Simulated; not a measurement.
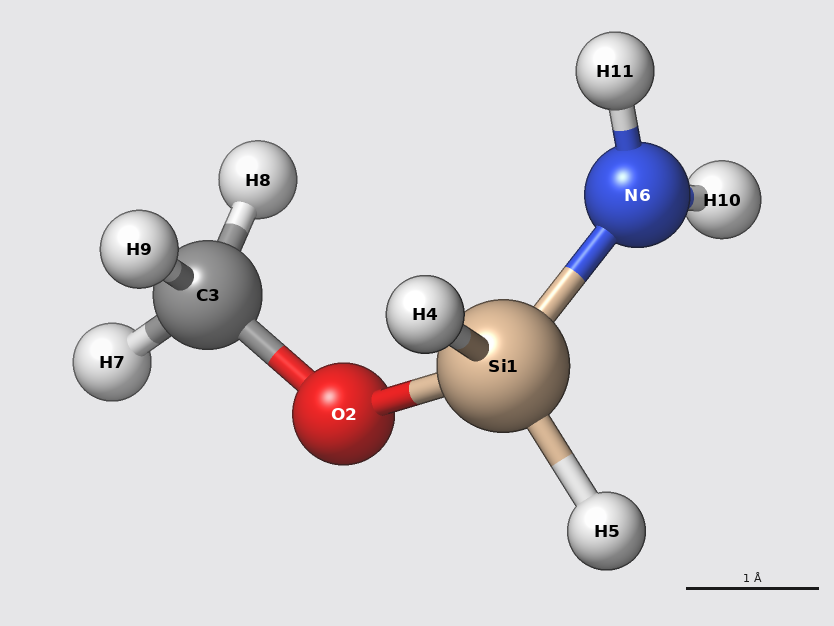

Atoms carry their numbers in the input. Computed geometry: PBE0-D4/def2-TZVP optimisation.

Which atoms are bonded, and how long are the bonds?

| bond | length (Å) |
| --- | --- |
| Si1–O2 | 1.645 |
| Si1–H4 | 1.489 |
| Si1–H5 | 1.479 |
| Si1–N6 | 1.706 |
| O2–C3 | 1.406 |
| C3–H7 | 1.092 |
| C3–H8 | 1.096 |
| C3–H9 | 1.097 |
| N6–H10 | 1.006 |
| N6–H11 | 1.005 |

The PBE0-D4/def2-TZVP relaxation behind this (11 atoms in its input) took 18 s on 4 threads of Arm Neoverse V2. The host was shared with other jobs. The program was a development build.
